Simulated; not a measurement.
# Dielectric response of CaF2 (111) films, part 2 of 3

Aim: the electronic and static ε of fluorite CaF2 (111) from films of several thicknesses in a field.

Plane-wave DFT, PBE, built-in PAW (the session's first sound run).

So far, equivalent conductor thickness p/(ε₀AE) (Å): step 5 (response with the atoms held, 6 atoms, units 2) 3.75; step 8 (ions relaxed) 6.29; step 12 (9 atoms, units 3) 5.55; step 15 (9 atoms, units 3, ions relaxed) 9.15.

## Step 16: Relaxation, 15 atoms, units 5

This step: plane-wave DFT, PBE, built-in PAW.

System of this step: CaF2 (111), 5 units. The cell holds 15 atoms: 10 F and 5 Ca. Its edges and angles: a = 3.861 Å, b = 3.861 Å, c = 32.185 Å, α = 90.0°, β = 90.0°, γ = 120.0°. It derives from CaF2 (fluorite CaF2). Vacuum lies along c.

input.yaml

```yaml
crystal:
  lattice:
    - [3.86080303, 0.0, 0.0]
    - [-1.93040151, 3.3435535, 0.0]
    - [0.0, 0.0, 32.185496114]
  atoms:
    - { symbol: F, position: [0.66666667, 0.33333333, 0.2796290593] }
    - { symbol: Ca, position: [0.33333333, 0.66666667, 0.3041147193] }
    - { symbol: F, position: [0.0, 0.0, 0.3286003794] }
    - { symbol: F, position: [0.33333333, 0.66666667, 0.3775716996] }
    - { symbol: Ca, position: [0.0, 0.0, 0.4020573597] }
    - { symbol: F, position: [0.66666667, 0.33333333, 0.4265430198] }
    - { symbol: F, position: [0.0, 0.0, 0.4755143399] }
    - { symbol: Ca, position: [0.66666667, 0.33333333, 0.5] }
    - { symbol: F, position: [0.33333333, 0.66666667, 0.5244856601] }
    - { symbol: F, position: [0.66666667, 0.33333333, 0.5734569802] }
    - { symbol: Ca, position: [0.33333333, 0.66666667, 0.5979426403] }
    - { symbol: F, position: [0.0, 0.0, 0.6224283004] }
    - { symbol: F, position: [0.33333333, 0.66666667, 0.6713996206] }
    - { symbol: Ca, position: [0.0, 0.0, 0.6958852807] }
    - { symbol: F, position: [0.66666667, 0.33333333, 0.7203709407] }
kpoints:
  mp_grid: { grid: [12, 12, 1] }
hamiltonian:
  xc: pbe
scf:
  occupations: { method: fixed }
  convergence: { dr2_threshold: 1.0e-09 }
efield:
  axis: 3
  dipole_correction: true
  ramp_position: 0.97
  ramp_width: 0.06
relax:
  f_tol: 0.003
  max_steps: 100
output:
  eigenvalues: true
  dos: { projected: true, e_range: [-7, 7] }
  write_potential: true
  write_density: true
  volumetric_format: npy
checkpoint:
  write: rel5.run
  compress: false
  write_wavefunctions: false
```

Started as:

```sh
$ dft run input.yaml --threads 4 --pin off --max-ram 12288MiB --backend cpu --events-out ev --progress --plain --runs-dir out
```

Run time: 1.8 min. Hardware: 4 threads of Arm Neoverse V1, shared host; peak memory 1.2 GiB; 7 min of CPU time.

Step by step:

| step | energy less that of the first step (eV) | largest force component (eV/Å) |
| --- | --- | --- |
| 1 | 0.0000 | 0.1692 |
| 2 | -0.0218 | 0.0646 |
| 3 | -0.0251 | 0.0250 |
| 4 | -0.0255 | 0.0096 |
| 5 | -0.0255 | 0.0026 |

The run keeps the 6 symmetry operations that it works with, so distortions that break them were not tested.

The atoms that moved most (Å):

| atom | dx | dy | dz | length |
| --- | --- | --- | --- | --- |
| F1 | 0.000 | 0.000 | -0.148 | 0.148 |
| F15 | 0.000 | 0.000 | 0.148 | 0.148 |
| Ca2 | 0.000 | 0.000 | -0.107 | 0.107 |
| Ca14 | 0.000 | 0.000 | 0.107 | 0.107 |
| F12 | 0.000 | 0.000 | 0.087 | 0.087 |
| F4 | 0.000 | 0.000 | -0.087 | 0.087 |
| F13 | 0.000 | 0.000 | 0.083 | 0.083 |
| F3 | 0.000 | 0.000 | -0.083 | 0.083 |

The relaxed structure:

```cif
data_structure
_symmetry_space_group_name_H-M 'P 1'
_symmetry_Int_Tables_number 1
_cell_length_a 3.8608
_cell_length_b 3.8608
_cell_length_c 32.1855
_cell_angle_alpha 90.000
_cell_angle_beta 90.000
_cell_angle_gamma 120.000
_cell_volume 415.48
loop_
_atom_site_label
_atom_site_type_symbol
_atom_site_fract_x
_atom_site_fract_y
_atom_site_fract_z
_atom_site_occupancy
F1 F 0.66667 0.33333 0.27504 1
Ca2 Ca 0.33333 0.66667 0.30078 1
F3 F 0.00000 0.00000 0.32604 1
F4 F 0.33333 0.66667 0.37486 1
Ca5 Ca 0.00000 0.00000 0.40015 1
F6 F 0.66667 0.33333 0.42530 1
F7 F 0.00000 0.00000 0.47486 1
Ca8 Ca 0.66667 0.33333 0.50000 1
F9 F 0.33333 0.66667 0.52514 1
F10 F 0.66667 0.33333 0.57470 1
Ca11 Ca 0.33333 0.66667 0.59985 1
F12 F 0.00000 0.00000 0.62514 1
F13 F 0.33333 0.66667 0.67396 1
Ca14 Ca 0.00000 0.00000 0.69922 1
F15 F 0.66667 0.33333 0.72496 1
```

Running mean over 3.152 Å of the planar mean; the ramp of the sawtooth is left out. Table of electron's electrostatic potential energy less the highest filled level by z:

| z (Å) | electron's electrostatic potential energy less the highest filled level (eV) |
| --- | --- |
| 5.0 | 8.15 |
| 7.5 | 6.22 |
| 10.0 | -0.106 |
| 12.5 | -0.184 |
| 15.0 | -0.0399 |
| 17.5 | -0.0226 |
| 20.0 | -0.130 |
| 22.5 | -0.117 |
| 25.0 | 7.15 |
| 27.5 | 8.15 |

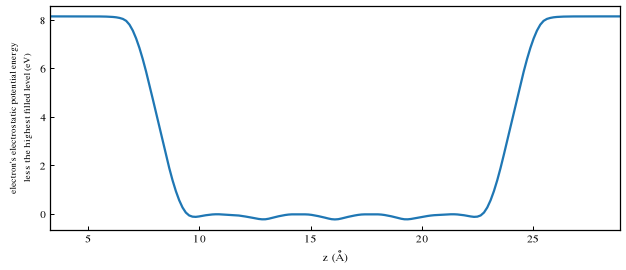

Electron's electrostatic potential energy less the highest filled level against z.

The relaxation took 5 steps and lowered the energy by 0.026 eV; the largest force on the free atoms ends at 0.0026 eV/Å.

The gap is 6.77 eV, with the valence edge 8.15 eV and the conduction edge 1.38 eV under the upper vacuum level.

## Step 17: Atoms held, 15 atoms, units 5, field 0.1 V/Å

input.yaml

```yaml
crystal:
  lattice:
    - [3.8608030283, -2.9e-09, 0.0]
    - [-1.9304015116, 3.3435535029, 0.0]
    - [0.0, 0.0, 32.185496114]
  atoms:
    - { symbol: F, position: [0.6666666667, 0.3333333333, 0.2750386603] }
    - { symbol: Ca, position: [0.3333333333, 0.6666666667, 0.3007793832] }
    - { symbol: F, position: [0.0, 0.0, 0.3260360706] }
    - { symbol: F, position: [0.3333333333, 0.6666666667, 0.3748614852] }
    - { symbol: Ca, position: [0.0, 0.0, 0.4001512348] }
    - { symbol: F, position: [0.6666666667, 0.3333333333, 0.4252997318] }
    - { symbol: F, position: [0.0, 0.0, 0.4748585094] }
    - { symbol: Ca, position: [0.6666666667, 0.3333333333, 0.4999999994] }
    - { symbol: F, position: [0.3333333333, 0.6666666667, 0.5251414906] }
    - { symbol: F, position: [0.6666666667, 0.3333333333, 0.5747002689] }
    - { symbol: Ca, position: [0.3333333333, 0.6666666667, 0.5998487648] }
    - { symbol: F, position: [0.0, 0.0, 0.6251385153] }
    - { symbol: F, position: [0.3333333333, 0.6666666667, 0.6739639299] }
    - { symbol: Ca, position: [0.0, 0.0, 0.6992206164] }
    - { symbol: F, position: [0.6666666667, 0.3333333333, 0.7249613393] }
kpoints:
  mp_grid: { grid: [12, 12, 1] }
hamiltonian:
  xc: pbe
scf:
  occupations: { method: fixed }
  convergence: { dr2_threshold: 1.0e-10 }
efield:
  axis: 3
  dipole_correction: true
  ramp_position: 0.9621
  ramp_width: 0.0759
  amplitude: 0.1
output:
  write_potential: true
  write_density: true
  volumetric_format: npy
```

Elapsed: 28 s, on 4 threads; peak memory 1.3 GiB; 1.9 min of CPU time.

The dipole is 0.0652 e·Å, and the gap on the mesh 6.116 eV.

## Step 18: Single point, 15 atoms, units 5, field -0.1 V/Å

Edit input.yaml of step 17 so:

```diff
@@ -33,3 +33,3 @@
   ramp_width: 0.0759
-  amplitude: 0.1
+  amplitude: -0.1
 output:
```

The job ended after 28 s (4 threads; peak memory 1.3 GiB).

The dipole is -0.0652 e·Å, and the gap on the mesh 6.116 eV.

## Step 19: Response with the atoms held, 15 atoms, units 5

This step: plane-wave DFT, PBE, built-in PAW; response to a field along the normal, atoms held.

Local field over the applied field, running mean. From the potentials at -0.1 and 0.1 V/Å; running mean over 3.152 Å, taken twice. Local field over applied field against z:

| z (Å) | local field over applied field |
| --- | --- |
| 5.0 | 0.992 |
| 7.5 | 0.791 |
| 10.0 | 0.475 |
| 12.5 | 0.439 |
| 15.0 | 0.442 |
| 17.5 | 0.442 |
| 20.0 | 0.438 |
| 22.5 | 0.497 |
| 25.0 | 0.835 |
| 27.5 | 0.996 |

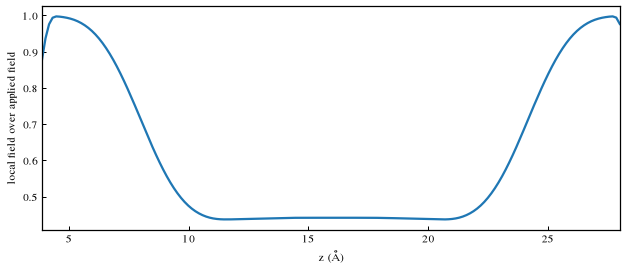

Local field over applied field against z.

The induced dipole is that of a conductor 9.14 Å thick.

## Step 20: Field on, atoms free, 15 atoms, units 5, field 0.05 V/Å

This step: plane-wave DFT, PBE, built-in PAW.

Edit input.yaml of step 18 so:

```diff
@@ -31,5 +31,8 @@
   dipole_correction: true
-  ramp_position: 0.9621
-  ramp_width: 0.0759
-  amplitude: -0.1
+  ramp_position: 0.97
+  ramp_width: 0.06
+  amplitude: 0.05
+relax:
+  f_tol: 0.0006
+  max_steps: 70
 output:
```

The job ended after 50 s (4 threads; peak memory 1.1 GiB).

The relaxation took 3 steps and lowered the energy by 5.1e-4 eV; the largest force on the free atoms ends at 4.8e-4 eV/Å.

The dipole is 0.0530 e·Å, and the gap on the mesh 6.693 eV.

## Step 21: Relaxing in the field, 15 atoms, units 5, field -0.05 V/Å

Edit input.yaml of step 20 so:

```diff
@@ -33,3 +33,3 @@
   ramp_width: 0.06
-  amplitude: 0.05
+  amplitude: -0.05
 relax:
```

Run time: 50 s. Hardware: 4 threads; peak memory 1.1 GiB; 3.3 min of CPU time.

The relaxation took 3 steps and lowered the energy by 5.1e-4 eV; the largest force on the free atoms ends at 4.8e-4 eV/Å.

The dipole is -0.0530 e·Å, and the gap on the mesh 6.693 eV.

## Step 22: Response with the atoms relaxed, 15 atoms, units 5

This step: plane-wave DFT, PBE, built-in PAW; response to a field along the normal, atoms relaxed.

Local field over the applied field, running mean. From the potentials at -0.05 and 0.05 V/Å; running mean over 3.152 Å, taken twice. Local field over applied field against z:

| z (Å) | local field over applied field |
| --- | --- |
| 4 | 0.988 |
| 6 | 0.932 |
| 8 | 0.501 |
| 10 | 0.0955 |
| 12 | 0.0861 |
| 14 | 0.110 |
| 16 | 0.107 |
| 18 | 0.109 |
| 20 | 0.0882 |
| 22 | 0.0969 |
| 24 | 0.457 |
| 26 | 0.929 |
| 28 | 0.998 |

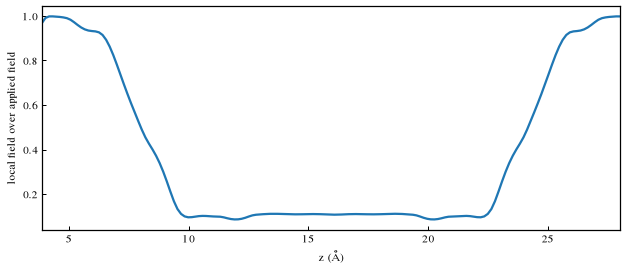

Local field over applied field against z.

The induced dipole is that of a conductor 14.87 Å thick.

## Step 23: Electronic ε from the series

This step: plane-wave DFT, PBE, built-in PAW; permittivity from the thickness series, atoms held.

Each added layer adds t(1 − 1/ε) to the dipole term, so the slope against thickness gives ε without a choice of where the film ends.

This step gave:

* slope: 0.5582
* intercept of the fit: 1.052 Å
* ε of the interior: 2.263

Equivalent conductor thickness against distance between the outer atoms:

| distance between the outer atoms (Å) | equivalent conductor thickness (Å) |
| --- | --- |
| 4.84 | 3.75 |
| 8.05 | 5.55 |
| 14.48 | 9.14 |

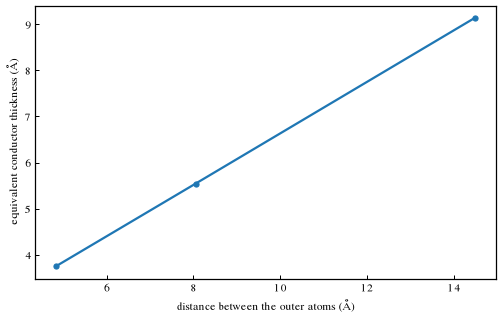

Equivalent conductor thickness against distance between the outer atoms.

By hand, from the thinnest and the thickest film: slope = (9.136 − 3.754) / (14.481 − 4.838) = 0.558, so ε = 1/(1 − 0.558) = 2.26.

## Step 24: Static ε from the series

This step: plane-wave DFT, PBE, built-in PAW; permittivity from the thickness series, atoms relaxed.

The same fit for the relaxed films. The nearer its slope lies to 1, the more ε hangs on small errors.

Numbers from this step:

```yaml
slope: 0.8907
intercept_of_the_fit: 1.975 Å
eps_of_the_interior: 9.147
```

Table of equivalent conductor thickness by distance between the outer atoms:

| distance between the outer atoms (Å) | equivalent conductor thickness (Å) |
| --- | --- |
| 4.84 | 6.29 |
| 8.06 | 9.15 |
| 14.48 | 14.9 |

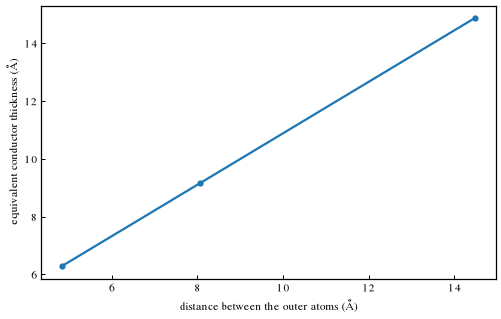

Equivalent conductor thickness, plotted against distance between the outer atoms.

By hand, from the thinnest and the thickest film: slope = (14.872 − 6.286) / (14.481 − 4.840) = 0.891, so ε = 1/(1 − 0.891) = 9.14. One nm of such a film has the capacitance of 3.9/9.14 = 0.43 nm of SiO₂ (its equivalent oxide thickness).

## Step 25: The bulk crystal

This step: plane-wave DFT, PBE, built-in PAW.

System of this step: fluorite CaF2. The structure is cubic, space group Fm-3m (No. 225). Conventional cell: a = 5.460 Å, b = 5.460 Å, c = 5.460 Å, α = 90.00°, β = 90.00°, γ = 90.00°. Nearest to Ca lie 8 F at 2.36 Å. Nearest to F lie 4 Ca at 2.36 Å. Farther neighbours and most contacts between anions are not listed.

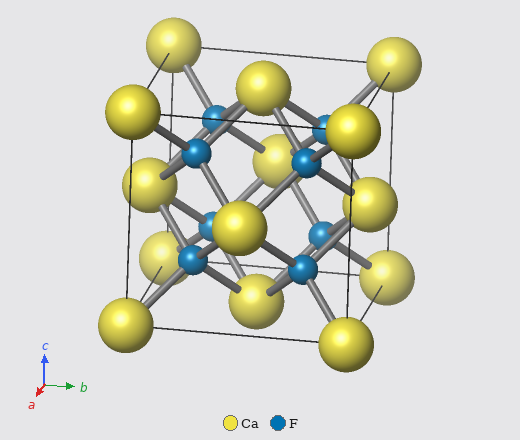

The cell of this step (calcium yellow, fluorine blue). Some periodic images of atoms are drawn too.

Band edges are better read in the bulk than in a thin slab, where confinement and surface states shift them. The bulk run gives them against its mean potential.

input.yaml

```yaml
crystal:
  lattice:
    - [0.0, 2.73, 2.73]
    - [2.73, 0.0, 2.73]
    - [2.73, 2.73, 0.0]
  atoms:
    - { symbol: Ca, position: [0.0, 0.0, 0.0] }
    - { symbol: F, position: [0.25, 0.25, 0.25] }
    - { symbol: F, position: [0.75, 0.75, 0.75] }
kpoints:
  mp_grid: { grid: [10, 10, 10] }
  band_path: { path: [VBM, CBM], npoints: 1 }
hamiltonian:
  xc: pbe
scf:
  occupations: { method: fixed }
  convergence: { dr2_threshold: 1.0e-09 }
output:
  eigenvalues: true
checkpoint:
  write: bulk.run
  compress: false
  write_wavefunctions: false
```

Wall time 1 s (4 threads); peak memory 0.32 GiB; 3.2 s of CPU time.

This step gave:

* gap on the k-mesh: 7.308 eV
* gap along the path: 7.308 eV
* smallest direct gap along the path: 7.562 eV
* gap, the smaller of path and mesh: 7.308 eV

The gap is 7.31 eV.

## Step 26: Band edges against the vacuum, levels PBE

This step: plane-wave DFT, PBE, built-in PAW; band edges against the vacuum, bulk levels by PBE.

System of this step: CaF2 (111), 5 units. The cell holds 15 atoms: 10 F and 5 Ca. Cell: a = 3.861 Å, b = 3.861 Å, c = 32.185 Å, α = 90.0°, β = 90.0°, γ = 120.0°. It derives from CaF2 (fluorite CaF2). Vacuum lies along c.

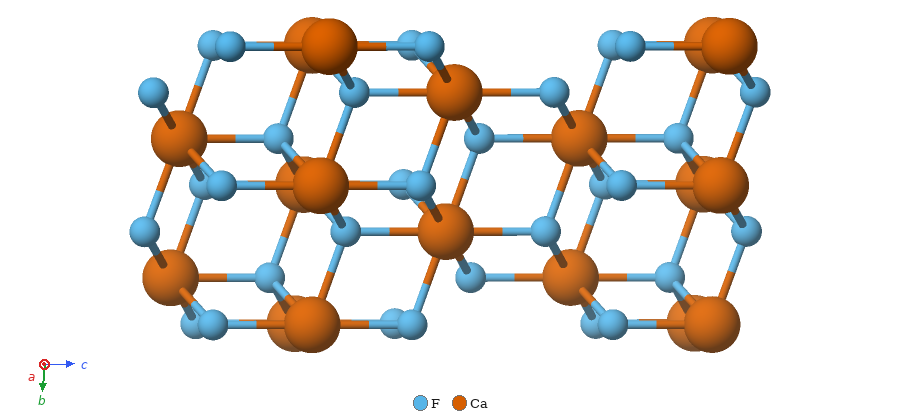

The cell of this step (fluorine blue, calcium orange). 1×2×1 cells are drawn. Some periodic images of atoms are drawn too.

The averaged potential in the middle of the thickest slab ties the bulk's levels to the vacuum level.

align.yaml

```yaml
surface:
  bulk: { run: bulk.run }
  slab: { run: rel5.run, axis: 3 }
  face: plus
  period: 3.15233
```

Started as:

```sh
$ dft align-bands align.yaml -- --threads 4 --pin off
```

Wall time 2.6 s (4 threads).

This step gave:

```yaml
ionisation_energy: 8.108 eV
electron_affinity: 0.8004 eV
slab_level_shift: -0.03939 eV
```

Check by hand: ionisation energy less affinity, 8.11 − (0.80) = 7.31 eV, is the bulk gap at this level.

The program warns that the averaged potential varies by 0.21 eV in the slab's middle, which these edges carry as an error.

[end of part 2 of 3]

[Logs are printed without paths, hosts, clocks, repeated set-up lines and the standing remarks that a program may print on its own settings, such as how far it seeks lower states.]

[Hosts, paths, dates, database ids (printed as entryN), source tags and the programs' standing remarks are cut or masked in the printed files.]

[Maps of the electrostatic potential energy from the program leave out the sawtooth potential of an applied field or a dipole correction, so their vacuum need not be flat; planar profiles and work functions include it.]
